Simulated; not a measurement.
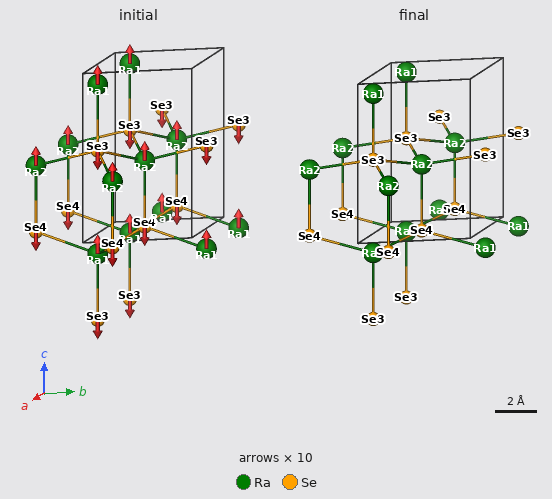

The structure of a crystal of RaSe (built on the wurtzite type) (coarse preliminary run) before (left) and after (right) a relaxation, at one scale. The red arrows give the displacements (the part carried along by the change of the cell is left out), magnified 10 times.

The picture is a ball-and-stick view of the cell of the calculation, repeated 2 × 1 × 1 with one cell outlined, seen slightly off an axis.

Case: volume 57.646 Å^3/atom.

Theory: DFT PBE, scalar-relativistic, plane waves, PAW.

The input:
```yaml
crystal:
  lattice:
    - [5.5655543745, 0.0, 0.0]
    - [-2.7827771873, 4.8199114745, 0.0]
    - [0.0, 0.0, 8.5957667353]
  atoms:
    - { symbol: Ra, position: [0.6666666667, 0.3333333333, 0.0077244231] }
    - { symbol: Ra, position: [0.3333333333, 0.6666666667, 0.5077244231] }
    - { symbol: Se, position: [0.6666666667, 0.3333333333, 0.6174755769] }
    - { symbol: Se, position: [0.3333333333, 0.6666666667, 0.1174755769] }
basis:
  ecutwfc: 600
  ecutrho_ratio: 5
kpoints:
  mp_grid: { grid: [4, 4, 2] }
hamiltonian:
  xc: pbe
scf:
  occupations: { method: gaussian, width: 0.05 }
output:
  forces: true
  stress: true
  eigenvalues: true
relax:
  f_tol: 0.01
  max_steps: 40
  cell: { stress_tol: 0.1, fix: [volume] }
```

> Summarise the run.

The largest moves relative to the cell, 0.100 Å, are those of Ra1, Ra2, Se3 and Se4. Ra1 goes along +c. By element the largest moves are Ra 0.100 Å, Se 0.100 Å. The drawn cell changes at constant volume: a = b 5.566 → 5.738 Å (+3.1 %), c 8.596 → 8.087 Å (−5.9 %). Some distances before and after: Ra1–Se4 3.349 → 3.383 Å. Bond angles that change, for instance: Ra1–Se4–Ra2 106.4° → 101.7°, Se3–Ra1–Se4 106.4° → 101.7°, Se4–Ra1–Se4 112.4° → 116.0°. The space group stays P6_3mc (No. 186). Over 6 accepted moves (7 points after the start) the energy falls by 5.9 meV per cell of the calculation. Largest force component: 0.005 eV/Å at the start, 0.0012 eV/Å at the end. Pressure: −1.54 GPa at the start and −1.89 GPa at the end. The SCF was repeated once at an unchanged geometry on a basis and grid sized afresh for the cell, which shifted the energy by less than 0.05 meV per cell of the calculation at most.

The PBE fixed-volume relaxation behind this (4 atoms in its input) needed 84 s on 2 threads (processor not recorded). The program was a development build.
